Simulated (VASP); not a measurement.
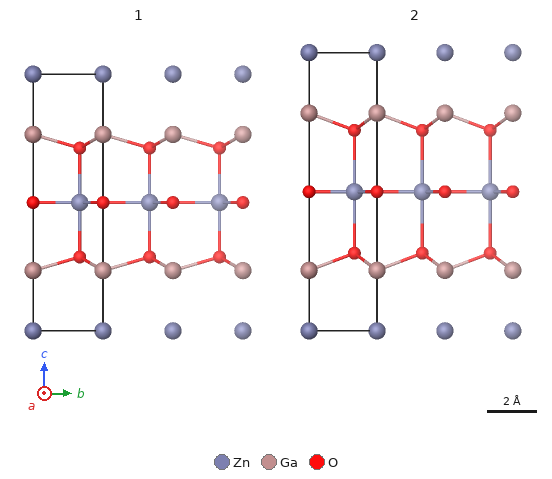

Two geometries of crystalline Zn2Ga2O3 (a generated structure, set up in P-6m2), drawn at one scale. One is the start of a relaxation, the other its converged end. The picture is a ball-and-stick view of the cell of the calculation, repeated 1 × 3 × 1 with one cell outlined, seen along the a axis.

These are results of Kohn-Sham DFT of a periodic cell, PBE, VASP PAW PBE potentials, recommended (VASP), not measurements. Settings: plane-wave cutoff 520 eV; k-point mesh 10 × 10 × 4; occupations gaussian; smearing width 0.1 eV; no spin polarisation.

**Which one is relaxed?**

Structure 2 is the relaxed one. The run lets cell and atoms move. After 18 geometry steps the energy has fallen by 0.130 eV per cell of the calculation. Largest force component: 0.13 eV/Å at the start, 0.0098 eV/Å at the end. Pressure: 0.99 GPa at the start and −0.02 GPa at the end. The largest moves relative to the cell, 0.20 Å, are those of Ga atoms. Largest moves by element: Ga 0.20 Å, O 0.10 Å. Zn stays in place. Cell: a = b 3.315 → 3.219 Å (−2.9 %), c 10.539 → 11.424 Å (+8.4 %). Volume +2.2 %. Near-neighbour distances that change, for instance: O–Zn 2.235 → 2.522 Å, O–Zn 1.914 → 1.859 Å, Ga–O 1.994 → 1.987 Å. Bond angles that change, for instance: Ga–O–Ga 112.4° → 108.2°, O–Ga–O 112.4° → 108.2°. The space group stays P-6m2 (No. 187).

Limits of the set-up: without a dispersion correction the spacing of layers or molecules that only dispersion holds together is unreliable.

Timing: the PBE cell relaxation behind this (7 atoms in its input) took 9.2 min (wall time) on 4 MPI ranks of Intel Xeon Platinum 8488C (Sapphire Rapids). The command was `mpirun -np 4 vasp_std > vasp.out`. The host was shared with other jobs, which can slow a run.
